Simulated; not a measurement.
# Molecular dynamics, with input and output: BNH₆S (part 2 of 2)

Continued. System: BNH₆S. Method: RKS BLYP-D4/pcseg-2.

Geometry of the input (Å):
```
B  -0.6951  0.0613  -0.3853
S  1.2687  0.1378  -1.2963
H  -1.2434  -0.7597  -1.0658
H  -1.0954  1.1907  -0.4164
H  1.0668  -0.3599  0.1060
N  -0.1808  -0.4528  0.9570
H  1.5977  1.3711  -0.8786
H  -0.4894  -1.3716  1.2397
H  -0.2290  0.1832  1.7397
```

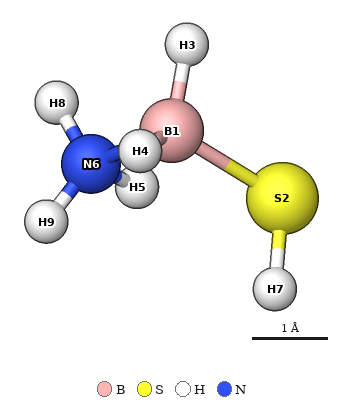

**Figure 1.** The geometry at step 31 of the log (ball-and-stick view, seen at a tilt; atoms are numbered from 1 in the order of the input).

Trajectory as extended XYZ (Å, eV, eV/Å), 22 of the 61 frames kept, from step=0 to step=60
```
9
Properties=species:S:1:pos:R:3:forces:R:3 step=0 time_fs=0.0 energy=-13100.10497 temperature=500.0
B    -0.6951    0.0613   -0.3853   -0.4776   0.1305  -0.2302
S     1.2687    0.1378   -1.2963    0.2715  -0.1502  -0.4814
H    -1.2434   -0.7597   -1.0658   -0.0038   0.0157   0.0193
H    -1.0954    1.1907   -0.4164   -0.0059  -0.0292   0.0100
H     1.0668   -0.3599    0.1060    0.2137  -0.0823   0.1622
N    -0.1808   -0.4528    0.9570   -0.0049  -0.0166   0.0313
H     1.5977    1.3711   -0.8786    0.0791   0.2472   0.0891
H    -0.4894   -1.3716    1.2397   -0.0783  -0.3022   0.1226
H    -0.2290    0.1832    1.7397    0.0061   0.1870   0.2772
9
Properties=species:S:1:pos:R:3:forces:R:3 step=3 time_fs=1.5 energy=-13100.01485 temperature=402.6
B    -0.6818    0.0614   -0.3967   -0.3760   0.6915  -0.2591
S     1.2609    0.1393   -1.2925   -0.0493  -1.2726  -0.5536
H    -1.2125   -0.7582   -1.0761   -0.1516  -0.1512  -0.0475
H    -1.1077    1.1986   -0.4326    0.0923  -0.3414   0.0454
H     1.0859   -0.3754    0.1591   -0.0734  -0.0806   0.0148
N    -0.1789   -0.4549    0.9524    0.7904   1.8890   0.5345
H     1.6114    1.3274   -0.8905    0.3640   1.3206   0.4360
H    -0.4936   -1.3269    1.2566   -0.6174  -1.9433   0.4330
H    -0.1980    0.1699    1.7746    0.0211  -0.1120  -0.6035
9
Properties=species:S:1:pos:R:3:forces:R:3 step=6 time_fs=3.0 energy=-13099.97466 temperature=358.4
B    -0.6693    0.0629   -0.4085   -0.2625   0.9814  -0.3084
S     1.2531    0.1399   -1.2891   -0.1604  -1.5836  -0.4718
H    -1.1848   -0.7598   -1.0873   -0.2496  -0.2480  -0.0697
H    -1.1180    1.1995   -0.4478    0.1315  -0.4774   0.0731
H     1.1032   -0.3926    0.2125   -0.4073  -0.1052  -0.0444
N    -0.1759   -0.4544    0.9485    1.0031   1.5061   1.1801
H     1.6326    1.3108   -0.8936    0.4582   1.6104   0.5234
H    -0.5099   -1.3204    1.2817   -0.4846  -1.5545   0.1486
H    -0.1666    0.1548    1.7973   -0.0284  -0.1292  -1.0310
9
Properties=species:S:1:pos:R:3:forces:R:3 step=9 time_fs=4.5 energy=-13100.02065 temperature=408.0
B    -0.6573    0.0663   -0.4210   -0.1475   0.9056  -0.4108
S     1.2453    0.1396   -1.2860    0.0801  -0.8105  -0.1618
H    -1.1623   -0.7666   -1.0998   -0.2619  -0.2220  -0.0071
H    -1.1257    1.1904   -0.4615    0.0906  -0.4014   0.0926
H     1.1118   -0.4121    0.2652   -0.7639  -0.1514   0.0034
N    -0.1714   -0.4518    0.9465    0.7277  -0.4455   1.6090
H     1.6631    1.3271   -0.8859    0.2054   0.8441   0.2641
H    -0.5358   -1.3453    1.3092    0.1643   0.1111  -0.5633
H    -0.1359    0.1374    1.7988   -0.0949   0.1701  -0.8261
9
Properties=species:S:1:pos:R:3:forces:R:3 step=11 time_fs=5.5 energy=-13100.02288 temperature=411.0
B    -0.6495    0.0695   -0.4298   -0.0574   0.6747  -0.4964
S     1.2400    0.1390   -1.2840    0.3356  -0.0579   0.0490
H    -1.1504   -0.7738   -1.1084   -0.2280  -0.1451   0.0751
H    -1.1296    1.1794   -0.4696    0.0201  -0.2470   0.1023
H     1.1088   -0.4269    0.3003   -1.0089  -0.1943   0.1004
N    -0.1677   -0.4502    0.9465    0.6087  -1.5737   1.4339
H     1.6863    1.3493   -0.8772   -0.0633   0.1108   0.0227
H    -0.5521   -1.3630    1.3219    0.5166   0.9421  -0.8896
H    -0.1164    0.1274    1.7896   -0.1235   0.4904  -0.3973
9
Properties=species:S:1:pos:R:3:forces:R:3 step=14 time_fs=7.0 energy=-13100.03017 temperature=420.6
B    -0.6378    0.0755   -0.4438    0.1079   0.1948  -0.6270
S     1.2324    0.1381   -1.2809    0.6593   0.8730   0.1852
H    -1.1365   -0.7869   -1.1196   -0.1486   0.0055   0.2169
H    -1.1355    1.1591   -0.4798   -0.1273   0.0716   0.1167
H     1.0855   -0.4527    0.3553   -1.3878  -0.2821   0.3573
N    -0.1614   -0.4500    0.9482    0.7253  -2.3807   0.6715
H     1.7191    1.3826   -0.8644   -0.4202  -0.7687  -0.2570
H    -0.5667   -1.3719    1.3248    0.7322   1.3581  -0.9787
H    -0.0895    0.1222    1.7702   -0.1409   0.9286   0.3151
9
Properties=species:S:1:pos:R:3:forces:R:3 step=17 time_fs=8.5 energy=-13100.18187 temperature=588.6
B    -0.6260    0.0818   -0.4591    0.2727  -0.2091  -0.7569
S     1.2252    0.1379   -1.2778    0.8173   1.3686   0.0387
H    -1.1258   -0.7999   -1.1261   -0.0790   0.1278   0.3279
H    -1.1441    1.1404   -0.4875   -0.2618   0.3505   0.1408
H     1.0323   -0.4846    0.4182   -1.7434  -0.4061   0.7478
N    -0.1539   -0.4533    0.9510    1.2912  -1.7299   0.0228
H     1.7432    1.4002   -0.8568   -0.6254  -1.1840  -0.3749
H    -0.5662   -1.3530    1.3074    0.5270   0.7836  -0.6117
H    -0.0656    0.1362    1.7567   -0.1986   0.8986   0.4654
9
Properties=species:S:1:pos:R:3:forces:R:3 step=20 time_fs=10.0 energy=-13100.49361 temperature=931.3
B    -0.6136    0.0878   -0.4760    0.3613  -0.3127  -0.8810
S     1.2186    0.1385   -1.2746    0.8012   1.4356  -0.3465
H    -1.1168   -0.8103   -1.1257   -0.0501   0.1728   0.3706
H    -1.1582    1.1288   -0.4921   -0.2914   0.4204   0.1812
H     0.9421   -0.5253    0.4973   -1.6744  -0.5595   1.0744
N    -0.1444   -0.4591    0.9538    2.0041   0.3542  -0.1533
H     1.7541    1.3930   -0.8571   -0.6606  -1.1475  -0.3416
H    -0.5552   -1.3188    1.2774   -0.1430  -0.6618   0.1254
H    -0.0462    0.1686    1.7521   -0.3469   0.2986  -0.0292
9
Properties=species:S:1:pos:R:3:forces:R:3 step=23 time_fs=11.5 energy=-13100.72626 temperature=1181.0
B    -0.6004    0.0932   -0.4945    0.3482  -0.1215  -0.8914
S     1.2124    0.1401   -1.2717    0.6089   1.0275  -0.7857
H    -1.1091   -0.8171   -1.1175   -0.0679   0.1353   0.3235
H    -1.1783    1.1259   -0.4928   -0.1675   0.2437   0.2194
H     0.8195   -0.5783    0.5978    0.8639  -0.8360   0.3642
N    -0.1320   -0.4643    0.9566    0.2861   2.3683   0.6876
H     1.7510    1.3618   -0.8645   -0.5045  -0.6662  -0.1665
H    -0.5474   -1.2984    1.2499   -0.8730  -1.7638   0.7586
H    -0.0342    0.2073    1.7470   -0.4942  -0.3874  -0.5097
9
Properties=species:S:1:pos:R:3:forces:R:3 step=26 time_fs=13.0 energy=-13100.42837 temperature=863.6
B    -0.5866    0.0983   -0.5148    0.3075   0.0989  -0.5646
S     1.2067    0.1423   -1.2693    0.2752   0.1098  -1.1445
H    -1.1028   -0.8211   -1.1025   -0.1160   0.0478   0.1816
H    -1.2019    1.1281   -0.4889    0.0639  -0.0466   0.2166
H     0.7239   -0.6507    0.7032    7.1681  -1.8767  -1.6520
N    -0.1199   -0.4661    0.9606   -6.1366   3.0388   2.6035
H     1.7375    1.3170   -0.8753   -0.1355   0.2485   0.1458
H    -0.5572   -1.3125    1.2377   -0.9040  -0.9090   0.7587
H    -0.0327    0.2382    1.7316   -0.5226  -0.7115  -0.5450
9
Properties=species:S:1:pos:R:3:forces:R:3 step=29 time_fs=14.5 energy=-13100.72077 temperature=1172.0
B    -0.5722    0.1037   -0.5362    0.2389   0.1579   0.0282
S     1.2012    0.1446   -1.2677   -0.0264  -0.9209  -1.5669
H    -1.0990   -0.8240   -1.0836   -0.1589  -0.0410  -0.0070
H    -1.2240    1.1293   -0.4804    0.3047  -0.2826   0.1632
H     0.7635   -0.7601    0.7794    3.9706  -0.9932  -0.7196
N    -0.1160   -0.4635    0.9681   -3.7740   0.5117   1.1644
H     1.7212    1.2777   -0.8828    0.3191   1.2808   0.4982
H    -0.5857   -1.3448    1.2413   -0.4582   0.7796   0.4628
H    -0.0422    0.2547    1.7053   -0.4158  -0.4921  -0.0233
9
Properties=species:S:1:pos:R:3:forces:R:3 step=31 time_fs=15.5 energy=-13100.81130 temperature=1271.6
B    -0.5623    0.1074   -0.5505    0.1444   0.0898   0.4244
S     1.1975    0.1458   -1.2672   -0.0624  -1.2833  -1.7695
H    -1.0984   -0.8264   -1.0709   -0.1640  -0.0732  -0.1212
H    -1.2354    1.1271   -0.4727    0.4302  -0.3597   0.1138
H     0.8449   -0.8467    0.8193   -0.3808   0.7491   0.0186
N    -0.1171   -0.4610    0.9743   -0.0397  -2.2389  -0.0899
H     1.7135    1.2654   -0.8824    0.4903   1.6466   0.6295
H    -0.6108   -1.3594    1.2497   -0.1332   1.5798   0.2788
H    -0.0537    0.2595    1.6868   -0.2848  -0.1101   0.5155
9
Properties=species:S:1:pos:R:3:forces:R:3 step=34 time_fs=17.0 energy=-13100.43319 temperature=860.8
B    -0.5473    0.1130   -0.5711   -0.0626  -0.1704   0.9068
S     1.1920    0.1470   -1.2674    0.3053  -0.9310  -1.7599
H    -1.1002   -0.8311   -1.0542   -0.1172  -0.0527  -0.2389
H    -1.2446    1.1173   -0.4592    0.5280  -0.3357   0.0453
H     0.9556   -0.9605    0.8793   -3.0413   2.1486   0.1250
N    -0.1186   -0.4605    0.9834    1.9620  -4.2338  -0.7426
H     1.7104    1.2758   -0.8707    0.3432   1.2924   0.5159
H    -0.6501   -1.3523    1.2670    0.1679   1.9521   0.1028
H    -0.0756    0.2658    1.6696   -0.0854   0.3304   1.0457
9
Properties=species:S:1:pos:R:3:forces:R:3 step=37 time_fs=18.5 energy=-13100.22984 temperature=635.0
B    -0.5324    0.1184   -0.5899   -0.3073  -0.5532   1.2088
S     1.1867    0.1475   -1.2688    0.9795   0.1031  -1.5033
H    -1.1045   -0.8369   -1.0425   -0.0145   0.0382  -0.2871
H    -1.2427    1.1006   -0.4448    0.4969  -0.1637  -0.0015
H     1.0037   -1.0295    0.9416   -3.5868   2.5163  -0.0348
N    -0.1172   -0.4663    0.9915    2.4254  -3.6183  -0.3607
H     1.7142    1.3128   -0.8484   -0.0997   0.2690   0.1477
H    -0.6865   -1.3047    1.2867    0.0384   1.3324   0.1043
H    -0.0993    0.2779    1.6734    0.0682   0.0761   0.7266
9
Properties=species:S:1:pos:R:3:forces:R:3 step=40 time_fs=20.0 energy=-13100.35364 temperature=769.5
B    -0.5182    0.1225   -0.6063   -0.5374  -0.9573   1.3484
S     1.1821    0.1482   -1.2713    1.5884   1.0351  -1.2536
H    -1.1090   -0.8418   -1.0370    0.1021   0.1493  -0.2869
H    -1.2302    1.0805   -0.4303    0.3512   0.1049  -0.0226
H     0.9754   -1.0448    1.0031   -3.5210   2.4413  -0.1849
N    -0.1121   -0.4775    0.9991    2.8191  -1.6310   0.3838
H     1.7160    1.3559   -0.8228   -0.4721  -0.6381  -0.2057
H    -0.7229   -1.2297    1.3089   -0.5771   0.0298   0.2946
H    -0.1216    0.2911    1.6921    0.2469  -0.5340  -0.0732
9
Properties=species:S:1:pos:R:3:forces:R:3 step=43 time_fs=21.5 energy=-13100.69146 temperature=1135.1
B    -0.5050    0.1248   -0.6200   -0.7267  -1.2889   1.3960
S     1.1785    0.1495   -1.2745    1.9927   1.5363  -1.1136
H    -1.1114   -0.8436   -1.0376    0.1858   0.2289  -0.2670
H    -1.2103    1.0628   -0.4164    0.1551   0.3861  -0.0229
H     0.8733   -1.0088    1.0606   -2.0926   1.5229  -0.2982
N    -0.1027   -0.4912    1.0072    1.6712   0.3856   1.0295
H     1.7080    1.3858   -0.8015   -0.6320  -1.1125  -0.4167
H    -0.7714   -1.1534    1.3373   -0.9963  -0.8675   0.3529
H    -0.1384    0.2933    1.7095    0.4426  -0.7909  -0.6601
9
Properties=species:S:1:pos:R:3:forces:R:3 step=46 time_fs=23.0 energy=-13100.59808 temperature=1019.9
B    -0.4933    0.1245   -0.6309   -0.8774  -1.4557   1.4287
S     1.1763    0.1518   -1.2786    2.1945   1.5976  -1.0876
H    -1.1100   -0.8405   -1.0440    0.2041   0.2420  -0.2458
H    -1.1870    1.0532   -0.4029    0.0092   0.5631  -0.0147
H     0.7338   -0.9444    1.1123    3.8791  -1.9786   0.1153
N    -0.0915   -0.5042    1.0169   -5.1195   3.2718   1.1248
H     1.6868    1.3925   -0.7889   -0.5898  -1.1533  -0.4679
H    -0.8391   -1.0940    1.3723   -0.2415  -0.6511  -0.1122
H    -0.1459    0.2796    1.7136    0.5413  -0.4358  -0.7407
9
Properties=species:S:1:pos:R:3:forces:R:3 step=49 time_fs=24.5 energy=-13100.16509 temperature=559.4
B    -0.4834    0.1213   -0.6388   -1.0095  -1.3736   1.4966
S     1.1756    0.1551   -1.2833    2.1858   1.2416  -1.2053
H    -1.1042   -0.8324   -1.0556    0.1410   0.1705  -0.2310
H    -1.1634    1.0554   -0.3898   -0.0134   0.5431  -0.0268
H     0.6782   -0.9230    1.1679    7.9862  -4.6355   0.9699
N    -0.0882   -0.5121    1.0281  -10.3407   4.5951   0.2158
H     1.6532    1.3750   -0.7861   -0.3668  -0.7673  -0.3468
H    -0.9113   -1.0485    1.4047    0.9287  -0.2641  -0.6265
H    -0.1419    0.2574    1.7026    0.4887   0.4901  -0.2459
9
Properties=species:S:1:pos:R:3:forces:R:3 step=51 time_fs=25.5 energy=-13100.59299 temperature=1008.7
B    -0.4780    0.1177   -0.6425   -1.0892  -1.1791   1.5629
S     1.1759    0.1579   -1.2870    2.0520   0.7653  -1.3724
H    -1.0986   -0.8248   -1.0662    0.0578   0.0809  -0.2253
H    -1.1478    1.0634   -0.3814    0.0359   0.4203  -0.0570
H     0.7305   -0.9602    1.2149    2.8098  -2.0496   0.1781
N    -0.0944   -0.5136    1.0359   -5.5347   1.2548   0.5394
H     1.6261    1.3536   -0.7886   -0.1265  -0.2631  -0.1585
H    -0.9499   -1.0219    1.4195    1.3425  -0.2209  -0.7335
H    -0.1334    0.2472    1.6916    0.4524   1.1914   0.2663
9
Properties=species:S:1:pos:R:3:forces:R:3 step=54 time_fs=27.0 energy=-13100.54774 temperature=964.2
B    -0.4716    0.1103   -0.6453   -1.1387  -0.7870   1.6524
S     1.1776    0.1623   -1.2932    1.7065  -0.2031  -1.7022
H    -1.0895   -0.8124   -1.0859   -0.0981  -0.0765  -0.2091
H    -1.1235    1.0823   -0.3700    0.1480   0.1374  -0.1113
H     0.8471   -1.0460    1.2858   -2.6515   0.9169  -0.9315
N    -0.1099   -0.5148    1.0483   -0.0637  -1.8313   1.0472
H     1.5842    1.3191   -0.7942    0.3018   0.7420   0.2500
H    -0.9837   -0.9864    1.4289    1.3123  -0.3826  -0.5634
H    -0.1123    0.2540    1.6808    0.4833   1.4841   0.5679
9
Properties=species:S:1:pos:R:3:forces:R:3 step=57 time_fs=28.5 energy=-13100.19250 temperature=573.0
B    -0.4675    0.1014   -0.6448   -1.0840  -0.4206   1.6680
S     1.1803    0.1666   -1.3005    1.3946  -0.9311  -1.9014
H    -1.0825   -0.8016   -1.1101   -0.2308  -0.1919  -0.1567
H    -1.0961    1.1041   -0.3609    0.2259  -0.1580  -0.1563
H     0.9131   -1.1153    1.3378   -3.9092   1.7385  -1.2307
N    -0.1259   -0.5183    1.0623    2.0058  -1.3212   1.3120
H     1.5487    1.3002   -0.7946    0.5988   1.4878   0.5750
H    -0.9903   -0.9595    1.4267    0.6108  -0.6927  -0.0897
H    -0.0811    0.2905    1.6806    0.3882   0.4892  -0.0202
9
Properties=species:S:1:pos:R:3:forces:R:3 step=60 time_fs=30.0 energy=-13100.18285 temperature=560.3
B    -0.4656    0.0916   -0.6410   -0.9594  -0.1908   1.5467
S     1.1841    0.1703   -1.3091    1.3301  -0.7300  -1.6501
H    -1.0804   -0.7947   -1.1375   -0.2789  -0.1996  -0.0397
H    -1.0642    1.1226   -0.3552    0.2125  -0.3722  -0.1796
H     0.8966   -1.1481    1.3636   -3.9328   1.8922  -1.2829
N    -0.1387   -0.5238    1.0783    3.3984   0.0727   1.3357
H     1.5255    1.3117   -0.7834    0.5618   1.2741   0.4801
H    -0.9842   -0.9475    1.4227   -0.3837  -0.9681   0.4745
H    -0.0421    0.3371    1.6799    0.0521  -0.7782  -0.6847
```

Summary

- outcome: finished
- mean temperature over the second half: 859 K
- trajectory: 60 steps, 30 fs
- ensemble: nvt_nose_hoover
- temperature in the input: 500 K
- time step: 0.5 fs
- potential energy (last step): −13100.1832 eV
- mean-field energy (last step): −13099.8622 eV
- dispersion energy (last step): −0.3210 eV
- SCF solution under orbital rotations (last step): stable
- largest force (length of the vector) (last step): 4.549 eV/Å
- dipole moment (last step): 4.93 D
- hardware: 2 threads of Arm Neoverse V1, 23 GiB of memory available, shared host
- wall time: 2.6 min (CPU time 5.1 min)
- peak memory: 0.4 GiB

So short a trajectory is not equilibrated. The mean temperature stays far from the 500 K of the thermostat over the second half: the run isn't equilibrated.
